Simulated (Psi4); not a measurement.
**SnCl$_{2}$F$_{2}$: single-point calculation**

System: SnCl$_{2}$F$_{2}$.
Method: HF/def2-SVP, UHF (Psi4 1.11).

The run did not end well.

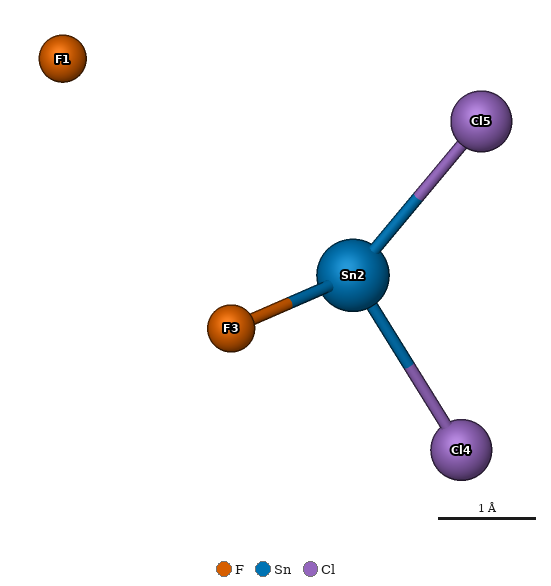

Fig. 1: The input geometry (ball-and-stick view, seen at a tilt; atoms are numbered from 1 in the order of the input). Sticks mark near contacts.

Input file (job.py):
```python
import psi4

psi4.set_memory('1600 MB')
psi4.set_num_threads(1)
psi4.core.set_output_file('run.log', False)

with open('cl2f2sn.xyz') as f:
    atoms = ''.join(f.readlines()[2:])
mol = psi4.geometry('0 1\n' + atoms + 'symmetry c1')

psi4.set_options({
    'basis': 'def2-SVP',
    'reference': 'uhf',
    'guess_mix': True,
})

psi4.set_options({'reference': 'uhf', 'stability_analysis': 'follow', 'max_attempts': 5})
psi4.energy("scf")
psi4.set_options({'stability_analysis': 'none', 'guess': 'read', 'guess_mix': False})

result, w = psi4.energy("scf", return_wfn=True)
print('E =', round(result, 9))
```

File cl2f2sn.xyz:
```
5
Cl2F2Sn
F     -0.471203    -0.882304     5.587328
Sn     0.031600    -0.036600     0.013600
F      1.509000    -1.080200    -0.523100
Cl    -1.837700    -0.793000    -1.030000
Cl     0.483000     2.154700    -0.373400
```

Run on 1 thread of AMD EPYC (Zen 3), 32 GiB of memory available, shared host.

Launched with:
```bash
python job.py
```

What the program printed:
```
=> Loading Basis Set <=

    Name: DEF2-SVP
    Role: ORBITAL
    Keyword: BASIS

    !!!  WARNING: ECP capability is in beta. Please check occupations closely.  !!!

         ---------------------------------------------------------
                                   SCF
                              UHF Reference
                        1 Threads,   1525 MiB Core
         ---------------------------------------------------------

  ==> Geometry <==

    Molecular point group: c1
    Full point group: C1

    Geometry (in Angstrom), charge = 0, multiplicity = 1:

       Center              X                  Y                   Z               Mass
    ------------   -----------------  -----------------  -----------------  -----------------
         F           -0.366448551070    -0.908393842284     5.373281604098    18.998403162730
         SN           0.136354448930    -0.062689842284    -0.200446395902   119.902201630000
         F            1.613754448930    -1.106289842284    -0.737146395902    18.998403162730
         CL          -1.732945551070    -0.819089842284    -1.244046395902    34.968852682000
         CL           0.587754448930     2.128610157716    -0.587446395902    34.968852682000

  Running in c1 symmetry.

  Rotational constants: A =      0.04486  B =      0.02192  C =      0.01872 [cm^-1]
  Rotational constants: A =   1344.84597  B =    657.28867  C =    561.31841 [MHz]
  Nuclear repulsion =  366.828734663988030

  Charge       = 0
  Multiplicity = 1
  Electrons    = 74
  Nalpha       = 37
  Nbeta        = 37

  ==> Algorithm <==

  SCF Algorithm Type is DF.
  DIIS enabled.
  MOM disabled.
  Fractional occupation disabled.
  Guess Type is SAD.
  Energy threshold   = 1.00e-06
  Density threshold  = 1.00e-06
  Integral threshold = 1.00e-12

  ==> Primary Basis <==

  Basis Set: DEF2-SVP
    Blend: DEF2-SVP
    Number of shells: 38
    Number of basis functions: 90
    Number of Cartesian functions: 96
    Spherical Harmonics?: true
    Max angular momentum: 2

  Core potential: DEF2-SVP
    Number of shells: 4
    Number of ECP primitives: 18
    Number of ECP core electrons: 28
    Max angular momentum: 3

   => Loading Basis Set <=

    Name: (DEF2-SVP AUX)
    Role: JKFIT
    Keyword: DF_BASIS_SCF

  ==> Integral Setup <==

  DFHelper Memory: AOs need 0.034 GiB; user supplied 1.118 GiB.
  SCF_SUBTYPE=INCORE selected. In-core MEM_DF algorithm will be used.
  Using in-core AOs.

  ==> MemDFJK: Density-Fitted J/K Matrices <==

    J tasked:                   Yes
    K tasked:                   Yes
    wK tasked:                   No
    Memory [MiB]:              1144
    Algorithm:                 Core
    Schwarz Cutoff:           1E-12
    Mask sparsity (%):      22.8395
    Fitting Condition:        1E-10

   => Auxiliary Basis Set <=

  Basis Set: (DEF2-SVP AUX)
    Blend: DEF2-UNIVERSAL-JKFIT
    Number of shells: 172
    Number of basis functions: 628
    Number of Cartesian functions: 805
    Spherical Harmonics?: true
    Max angular momentum: 5

  Minimum eigenvalue in the overlap matrix is 2.8153569099E-02.
  Reciprocal condition number of the overlap matrix is 8.4274281586E-03.
    Using symmetric orthogonalization.

  ==> Pre-Iterations <==

  SCF Guess: Superposition of Atomic Densities via on-the-fly atomic UHF (no occupation information).

   -------------------------
    Irrep   Nso     Nmo
   -------------------------
     A         90      90
   -------------------------
    Total      90      90
   -------------------------

  ==> Iterations <==

                           Total Energy        Delta E     RMS |[F,P]|

   @DF-UHF iter SAD: -1328.27331877555707   -1.32827e+03   0.00000e+00
  Mixing beta HOMO/LUMO orbitals (37,38)
   @DF-UHF iter   1: -1330.33724118207579   -2.06392e+00   7.54081e-03 ADIIS/DIIS
   @DF-UHF iter   2: -1325.46010122798157    4.87714e+00   2.36320e-02 ADIIS/DIIS
   @DF-UHF iter   3: -1290.74643871243666    3.47137e+01   1.73027e-02 ADIIS/DIIS
   @DF-UHF iter   4: -1303.01049291690242   -1.22641e+01   2.38123e-02 ADIIS/DIIS
   @DF-UHF iter   5: -1325.53751314972487   -2.25270e+01   1.77553e-02 ADIIS/DIIS
   @DF-UHF iter   6: -1317.73908433982683    7.79843e+00   2.04977e-02 ADIIS/DIIS
   @DF-UHF iter   7: -1325.58547984577467   -7.84640e+00   1.72685e-02 ADIIS/DIIS
   @DF-UHF iter   8: -1325.57182052126745    1.36593e-02   1.73254e-02 ADIIS/DIIS
   @DF-UHF iter   9: -1325.54715086295550    2.46697e-02   1.75893e-02 ADIIS/DIIS
   @DF-UHF iter  10: -1325.64410238194569   -9.69515e-02   1.68128e-02 ADIIS/DIIS
[... 26 lines of further cycles ...]
   @DF-UHF iter  37: -1330.58087132854052   -2.01138e-06   2.59610e-06 DIIS
   @DF-UHF iter  38: -1330.58087318387925   -1.85534e-06   1.71521e-06 DIIS
   @DF-UHF iter  39: -1330.58087342683712   -2.42958e-07   3.03369e-06 DIIS
   @DF-UHF iter  40: -1330.58087459601893   -1.16918e-06   1.65639e-05 DIIS
   @DF-UHF iter  41: -1330.58087614436477   -1.54835e-06   5.81603e-06 DIIS
   @DF-UHF iter  42: -1330.58087490866274    1.23570e-06   8.66193e-06 DIIS
   @DF-UHF iter  43: -1330.58087649294794   -1.58429e-06   1.18931e-06 DIIS
   @DF-UHF iter  44: -1330.58087657534929   -8.24014e-08   5.07108e-06 DIIS
   @DF-UHF iter  45: -1330.58087670415512   -1.28806e-07   1.77748e-06 DIIS
   @DF-UHF iter  46: -1330.58087672074089   -1.65858e-08   2.28663e-07 DIIS
  Energy and wave function converged.

    Negative totally symmetric eigenvalue detected: -0.373702
    Wavefunction unstable!
    Lowest UHF->UHF stability eigenvalues:
       A -0.373702

    Rotating orbitals by 0.5 * pi / 2 radians along unstable eigenvector.
    Running SCF again with the rotated orbitals.
   @DF-UHF iter  47: -1330.56832016526209   -1.33057e+03   5.19354e-03 ADIIS/DIIS
   @DF-UHF iter  48: -1330.76978653670608   -2.01466e-01   2.51520e-03 ADIIS/DIIS
   @DF-UHF iter  49: -1330.79064015693348   -2.08536e-02   2.75347e-04 ADIIS/DIIS
   @DF-UHF iter  50: -1330.79148133304443   -8.41176e-04   7.48101e-05 DIIS
   @DF-UHF iter  51: -1330.79154050087391   -5.91678e-05   2.97338e-05 DIIS
   @DF-UHF iter  52: -1330.79155313405454   -1.26332e-05   1.50704e-05 DIIS
   @DF-UHF iter  53: -1330.79155658925151   -3.45520e-06   6.59630e-06 DIIS
   @DF-UHF iter  54: -1330.79155732655818   -7.37307e-07   3.53284e-06 DIIS
   @DF-UHF iter  55: -1330.79155759670857   -2.70150e-07   1.85849e-06 DIIS
   @DF-UHF iter  56: -1330.79155767724637   -8.05378e-08   1.46090e-06 DIIS
[... 34 lines of further cycles ...]
   @DF-UHF iter  91: -1330.79146192986514   -4.29528e-06   1.23556e-06 DIIS
   @DF-UHF iter  92: -1330.79137422806912    8.77018e-05   1.50283e-04 ADIIS/DIIS
   @DF-UHF iter  93: -1330.79138391548099   -9.68741e-06   1.37558e-04 ADIIS/DIIS
   @DF-UHF iter  94: -1330.79143707852245   -5.31630e-05   5.39038e-05 DIIS
   @DF-UHF iter  95: -1330.79143939332744   -2.31480e-06   3.83358e-05 DIIS
   @DF-UHF iter  96: -1330.79143876919716    6.24130e-07   3.66591e-05 DIIS
   @DF-UHF iter  97: -1330.79144216655550   -3.39736e-06   1.42207e-05 DIIS
   @DF-UHF iter  98: -1330.79143997424376    2.19231e-06   2.90162e-05 DIIS
   @DF-UHF iter  99: -1330.79144202451494   -2.05027e-06   1.42387e-05 DIIS
   @DF-UHF iter 100: -1330.79144266331605   -6.38801e-07   2.10020e-06 DIIS

PsiException: Could not converge SCF iterations in 100 iterations.
```

Standard output:
```
psi4.driver.p4util.exceptions.SCFConvergenceError: Could not converge SCF iterations in 100 iterations.
```

Outcome:

- outcome: not converged
- wall time: 12 s
- peak memory: 0.25 GiB

The run did not converge: “psi4.driver.p4util.exceptions.SCFConvergenceError: Could not converge SCF iterations in 100 iterations.” Its last values are not results.
